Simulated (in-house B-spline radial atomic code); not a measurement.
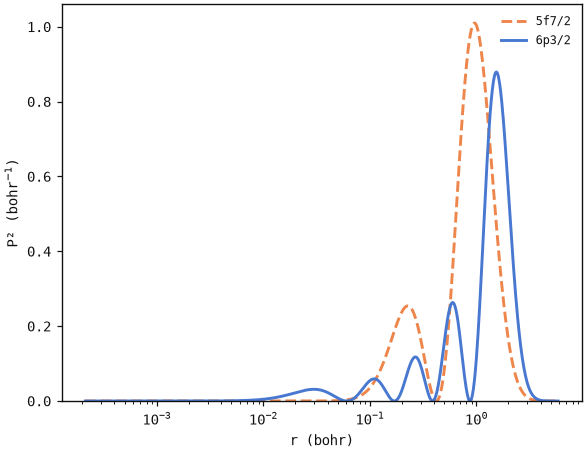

The plutonium ion Pu⁵⁺ in the configuration [Rn] 5f3 (open shells shared over both j by 2j + 1). Computed with an in-house B-spline radial code: Dirac-Hartree-Fock, average of configuration, Fermi nucleus, basis-set limit.

```
Z = 94
electrons = 89.0
configuration = [Rn] 5f3
hamiltonian = dirac
method = hf
spin_polarised = False
nucleus = fermi
rms_radius = 5.8948
mass_number = 244
atomic_mass = 244.064204401
speed_of_light = 137.035999084
```

The plot shows the radial probability densities P² (large components) of 6p3/2 and 5f7/2.

> What does the plot show?

5f7/2: outer maximum at 0.959 bohr, ⟨r⟩ = 1.18 bohr, 1 node, eigenvalue −66.0 eV; 6p3/2: outer maximum at 1.54 bohr, ⟨r⟩ = 1.67 bohr, 4 nodes, eigenvalue −77.7 eV.

A run of the calculation behind this needed 1.5 s of wall time on one thread (processor not recorded).
